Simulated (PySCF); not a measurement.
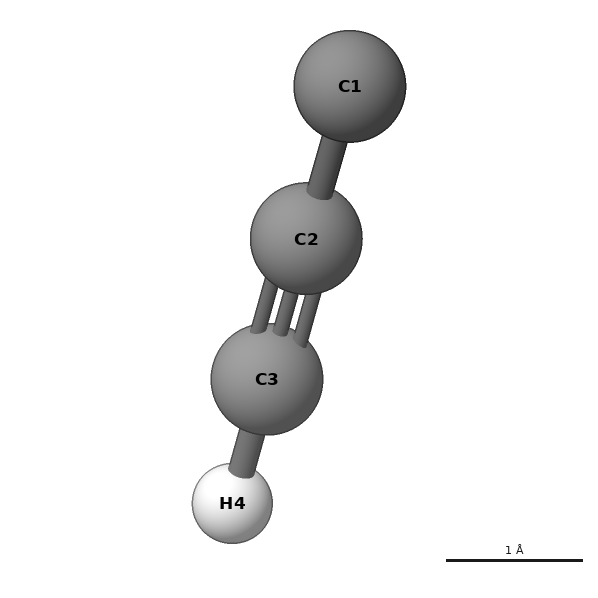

Numbered structure. The species has charge +1 and is a spin singlet. The geometry was computed by an optimisation with PBE0-D3(BJ)/def2-SVP. No frequency run is at hand to confirm it as a minimum.

Give these bond angles: C1–C2–C3, C2–C3–H4.

```tsv
angle	degrees
C1–C2–C3	179.7
C2–C3–H4	180.0
```

Time and hardware: the PBE0-D3(BJ)/def2-SVP geometry optimisation behind this (4 atoms in its input) took 4.2 s of wall time on one thread of Arm Neoverse V1, with a peak memory of 0.26 GiB. The host was shared with other jobs.
